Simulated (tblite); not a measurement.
Si2NH4Cl3: geometry relaxation

System: Si2NH4Cl3, SMILES [SiH3]N[Si](Cl)(Cl)Cl.
Method: GFN2-xTB geometry optimisation, gas phase (tblite 0.8.0).

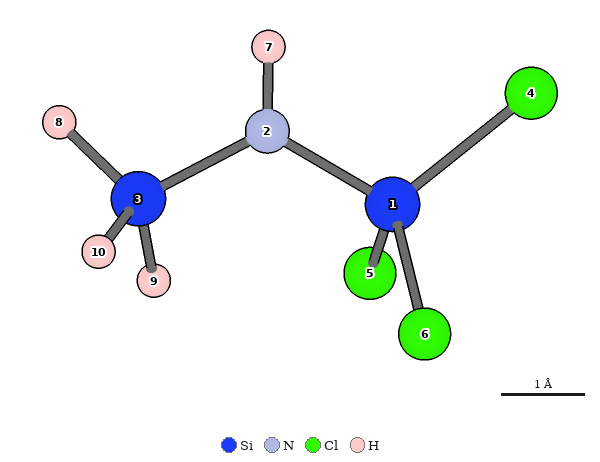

**Figure 1.** The input geometry (ball-and-stick view, seen on its broad side; atoms are numbered from 1 in the order of the input).

## Input
```
{"job": {"kind": "relax", "xc": "GFN2-xTB", "basis": "xTB"}, "charge": 0, "multiplicity": 1}
Si    -1.103523     1.000683    -2.067318
N     -0.261298     0.431053    -0.548698
Si    -0.948994    -1.007823     0.266413
Cl    -0.459869     2.992294    -2.572448
Cl    -3.200643     0.968332    -1.775660
Cl    -0.591043    -0.314311    -3.678961
H      0.111712     1.167764     0.062834
H     -0.925886    -0.841043     1.662514
H     -2.306355    -1.182181    -0.149926
H     -0.224156    -2.176325    -0.075880
```

The first line tells a small driver script what to run in tblite; the rest is the geometry in Å.

Run as:
```bash
OMP_NUM_THREADS=1 python <driver script> task.json out
```

## What the program printed
```
step      E/eV     max force
  0    -604.63999    1.846
  1    -604.84869    1.485
  2    -605.14229    1.429
  3    -605.19287    0.683
  4    -605.22869    0.455
  5    -605.24388    0.538
  6    -605.26355    0.393
  7    -605.28038    0.410
  8    -605.29640    0.433
  9    -605.31101    0.591
 10    -605.32599    0.513
 11    -605.33747    0.304
 12    -605.34626    0.293
 13    -605.35375    0.264
 14    -605.36075    0.259
 15    -605.36644    0.220
 16    -605.37002    0.159
 17    -605.37199    0.115
 18    -605.37373    0.120
 19    -605.37596    0.121
 20    -605.37820    0.123
 21    -605.37972    0.115
 22    -605.38035    0.047
 23    -605.38056    0.047
 24    -605.38078    0.074
 25    -605.38116    0.076
 26    -605.38200    0.091
 27    -605.38244    0.057
 28    -605.38263    0.031
 29    -605.38269    0.023
 30    -605.38276    0.032
 31    -605.38287    0.047
 32    -605.38304    0.047
 33    -605.38321    0.038
 34    -605.38332    0.024
 35    -605.38338    0.024
 36    -605.38345    0.031
 37    -605.38356    0.045
 38    -605.38369    0.050
 39    -605.38379    0.037
 40    -605.38384    0.018
 41    -605.38386    0.013
 42    -605.38389    0.017
 43    -605.38393    0.027
 44    -605.38398    0.030
 45    -605.38402    0.021
 46    -605.38404    0.012
 47    -605.38405    0.011
 48    -605.38407    0.014
 49    -605.38411    0.032
 50    -605.38421    0.057
 51    -605.38443    0.087
 52    -605.38482    0.103
 53    -605.38523    0.078
 54    -605.38551    0.036
 55    -605.38565    0.037
 56    -605.38575    0.041
 57    -605.38598    0.067
 58    -605.38647    0.081
 59    -605.38692    0.055
 60    -605.38713    0.033
 61    -605.38717    0.038
 62    -605.38724    0.032
 63    -605.38729    0.020
 64    -605.38739    0.019
 65    -605.38748    0.018
 66    -605.38759    0.036
 67    -605.38766    0.018
 68    -605.38771    0.019
 69    -605.38776    0.020
 70    -605.38777    0.033
 71    -605.38780    0.014
 72    -605.38782    0.011
 73    -605.38784    0.017
 74    -605.38786    0.015
 75    -605.38787    0.009
 76    -605.38787    0.005
```

## Trajectory as extended XYZ (Å, eV, eV/Å), 10 of the 27 frames kept, from step=0 to step=76
```
10
Properties=species:S:1:pos:R:3:forces:R:3 step=0 energy=-604.63999
Si   -1.1035    1.0007   -2.0673    0.7780  -0.0980   0.5160
N    -0.2613    0.4311   -0.5487   -1.3580   0.5320  -1.1320
Si   -0.9490   -1.0078    0.2664    0.2550   0.8640  -0.8320
Cl   -0.4599    2.9923   -2.5724   -0.4750  -1.5010   0.4270
Cl   -3.2006    0.9683   -1.7757    1.2650   0.1480  -0.3480
Cl   -0.5910   -0.3143   -3.6790   -0.4070   0.9980   1.2720
H     0.1117    1.1678    0.0628   -0.2620  -0.5590  -0.5870
H    -0.9259   -0.8410    1.6625    0.1560   0.3840   1.2640
H    -2.3064   -1.1822   -0.1499   -0.6290  -0.0810  -0.1850
H    -0.2242   -2.1763   -0.0759    0.6770  -0.6860  -0.3930
10
Properties=species:S:1:pos:R:3:forces:R:3 step=9 energy=-605.31101
Si   -1.0927    0.9954   -2.0282   -0.2510   0.1710  -0.5070
N    -0.4688    0.4213   -0.5499    0.0930   0.2120   0.0480
Si   -0.9719   -1.0365    0.2756    0.0240   0.0480   0.0180
Cl   -0.4606    2.8602   -2.4822    0.0800  -0.1070   0.1540
Cl   -3.1007    1.0357   -1.8736   -0.1450   0.0570  -0.0880
Cl   -0.6053   -0.2417   -3.5376    0.0440  -0.0460   0.0170
H     0.1125    1.0815   -0.0652    0.1560  -0.1200   0.1870
H    -0.8507   -0.7210    1.6896    0.0550  -0.0010   0.1200
H    -2.3499   -1.2165   -0.1493   -0.1170  -0.1750   0.0670
H    -0.1220   -2.1399   -0.1562    0.0620  -0.0380  -0.0160
10
Properties=species:S:1:pos:R:3:forces:R:3 step=18 energy=-605.37373
Si   -1.1558    1.0096   -2.0559   -0.0540   0.0610  -0.0670
N    -0.5916    0.4691   -0.5325   -0.0050   0.0360  -0.0100
Si   -0.9805   -1.0219    0.2816   -0.0130  -0.0760   0.0920
Cl   -0.3803    2.8364   -2.3805    0.0280   0.0410  -0.0180
Cl   -3.1655    1.1047   -1.9950    0.0550  -0.0100  -0.0510
Cl   -0.5853   -0.2653   -3.5073   -0.0330   0.0140  -0.0360
H     0.1636    0.9839   -0.1142    0.0420   0.0960  -0.0250
H    -0.7813   -0.6785    1.6850   -0.0060  -0.0680   0.0690
H    -2.3579   -1.3281   -0.0763   -0.0480  -0.0340   0.0390
H    -0.0754   -2.0715   -0.1820    0.0340  -0.0600   0.0080
10
Properties=species:S:1:pos:R:3:forces:R:3 step=27 energy=-605.38244
Si   -1.1583    1.0189   -2.0642   -0.0160   0.0260  -0.0350
N    -0.6071    0.4696   -0.5346    0.0380   0.0300   0.0230
Si   -0.9737   -1.0240    0.2993   -0.0070  -0.0430   0.0350
Cl   -0.3601    2.8428   -2.3825   -0.0010  -0.0210   0.0140
Cl   -3.1660    1.1191   -2.0460    0.0160   0.0040   0.0010
Cl   -0.6014   -0.2431   -3.5342    0.0050   0.0010  -0.0090
H     0.1538    0.9938   -0.1313   -0.0320   0.0050  -0.0110
H    -0.7751   -0.7182    1.7154    0.0150   0.0060  -0.0340
H    -2.3560   -1.3467   -0.0299   -0.0240  -0.0060   0.0080
H    -0.0660   -2.0736   -0.1692    0.0060  -0.0020   0.0080
10
Properties=species:S:1:pos:R:3:forces:R:3 step=36 energy=-605.38345
Si   -1.1582    1.0157   -2.0710   -0.0150   0.0250  -0.0020
N    -0.6126    0.4637   -0.5395    0.0040   0.0060  -0.0040
Si   -0.9752   -1.0291    0.2996    0.0100  -0.0150   0.0250
Cl   -0.3505    2.8375   -2.3729    0.0050   0.0020   0.0030
Cl   -3.1656    1.1299   -2.0577    0.0140  -0.0070  -0.0030
Cl   -0.5996   -0.2352   -3.5484    0.0020  -0.0120  -0.0010
H     0.1326    1.0023   -0.1269   -0.0160  -0.0020   0.0010
H    -0.7565   -0.7166    1.7101    0.0030   0.0120  -0.0010
H    -2.3633   -1.3537   -0.0080    0.0090  -0.0040  -0.0020
H    -0.0610   -2.0761   -0.1626   -0.0150  -0.0070  -0.0150
10
Properties=species:S:1:pos:R:3:forces:R:3 step=42 energy=-605.38389
Si   -1.1584    1.0179   -2.0747    0.0090  -0.0130  -0.0060
N    -0.6172    0.4592   -0.5442    0.0040   0.0040   0.0080
Si   -0.9729   -1.0318    0.3016   -0.0010   0.0000  -0.0020
Cl   -0.3418    2.8375   -2.3657   -0.0020  -0.0020  -0.0030
Cl   -3.1642    1.1325   -2.0639   -0.0100   0.0010  -0.0090
Cl   -0.5984   -0.2347   -3.5521   -0.0040   0.0070   0.0120
H     0.1146    1.0078   -0.1222    0.0060   0.0080   0.0080
H    -0.7432   -0.7075    1.7078    0.0020  -0.0020  -0.0020
H    -2.3622   -1.3601    0.0030    0.0020   0.0000   0.0030
H    -0.0663   -2.0824   -0.1666   -0.0050  -0.0030  -0.0090
10
Properties=species:S:1:pos:R:3:forces:R:3 step=51 energy=-605.38443
Si   -1.1537    1.0163   -2.0766   -0.0210  -0.0030   0.0710
N    -0.6208    0.4647   -0.5390   -0.0130  -0.0290   0.0010
Si   -0.9706   -1.0346    0.2999    0.0030   0.0560  -0.0660
Cl   -0.3387    2.8360   -2.3670    0.0050   0.0020  -0.0100
Cl   -3.1621    1.1336   -2.0842    0.0140   0.0000   0.0000
Cl   -0.5932   -0.2467   -3.5399    0.0180  -0.0180  -0.0200
H     0.0906    1.0284   -0.1012   -0.0140  -0.0050  -0.0100
H    -0.7138   -0.7163    1.7003    0.0100  -0.0020   0.0410
H    -2.3664   -1.3553    0.0245   -0.0040   0.0020   0.0030
H    -0.0814   -2.0877   -0.1940    0.0030  -0.0030  -0.0090
10
Properties=species:S:1:pos:R:3:forces:R:3 step=60 energy=-605.38713
Si   -1.1450    1.0068   -2.0756    0.0230   0.0100  -0.0070
N    -0.6536    0.4885   -0.5146   -0.0090   0.0150   0.0080
Si   -0.9603   -1.0370    0.2867    0.0010  -0.0120   0.0170
Cl   -0.3087    2.8143   -2.3884   -0.0040  -0.0070  -0.0070
Cl   -3.1502    1.1416   -2.1760    0.0050  -0.0070   0.0080
Cl   -0.5284   -0.3104   -3.4669   -0.0030   0.0030  -0.0070
H    -0.0675    1.1315   -0.0080   -0.0020  -0.0120   0.0040
H    -0.5429   -0.7963    1.6671   -0.0130  -0.0010  -0.0310
H    -2.3886   -1.3138    0.1515    0.0120  -0.0050   0.0140
H    -0.1646   -2.0868   -0.3529   -0.0090   0.0160   0.0000
10
Properties=species:S:1:pos:R:3:forces:R:3 step=69 energy=-605.38776
Si   -1.1324    1.0034   -2.0792    0.0010   0.0080   0.0050
N    -0.6770    0.5005   -0.5025    0.0160  -0.0120  -0.0050
Si   -0.9572   -1.0393    0.2824   -0.0070   0.0020   0.0000
Cl   -0.2852    2.8029   -2.4023   -0.0020   0.0040   0.0000
Cl   -3.1366    1.1415   -2.2140   -0.0030  -0.0020  -0.0050
Cl   -0.4964   -0.3301   -3.4441    0.0000  -0.0030   0.0010
H    -0.1592    1.1732    0.0382    0.0010  -0.0040   0.0000
H    -0.4611   -0.8285    1.6395    0.0010   0.0010   0.0000
H    -2.3929   -1.3073    0.2345   -0.0030  -0.0060   0.0040
H    -0.2121   -2.0778   -0.4295   -0.0020   0.0110  -0.0010
10
Properties=species:S:1:pos:R:3:forces:R:3 step=76 energy=-605.38787
Si   -1.1309    1.0045   -2.0788    0.0010  -0.0010  -0.0010
N    -0.6725    0.4990   -0.5038    0.0030   0.0000   0.0010
Si   -0.9593   -1.0388    0.2826    0.0020  -0.0010  -0.0010
Cl   -0.2857    2.8044   -2.4046   -0.0030   0.0000   0.0040
Cl   -3.1357    1.1394   -2.2148    0.0010   0.0010  -0.0010
Cl   -0.4957   -0.3308   -3.4426    0.0010   0.0000   0.0010
H    -0.1605    1.1730    0.0410   -0.0020  -0.0010  -0.0040
H    -0.4601   -0.8289    1.6387   -0.0010   0.0000   0.0000
H    -2.3949   -1.3097    0.2392    0.0000   0.0030   0.0020
H    -0.2148   -2.0738   -0.4340   -0.0010  -0.0010   0.0000
```

## Summary

| quantity | value |
| --- | --- |
| outcome | converged |
| total energy | −605.3879 eV |
| hardware | 1 CPU thread, shared host |
| wall time | 1.5 s |
| peak memory | 0.18 GiB |

Hardware used: one thread of Arm Neoverse V1. The machine was shared with other jobs.
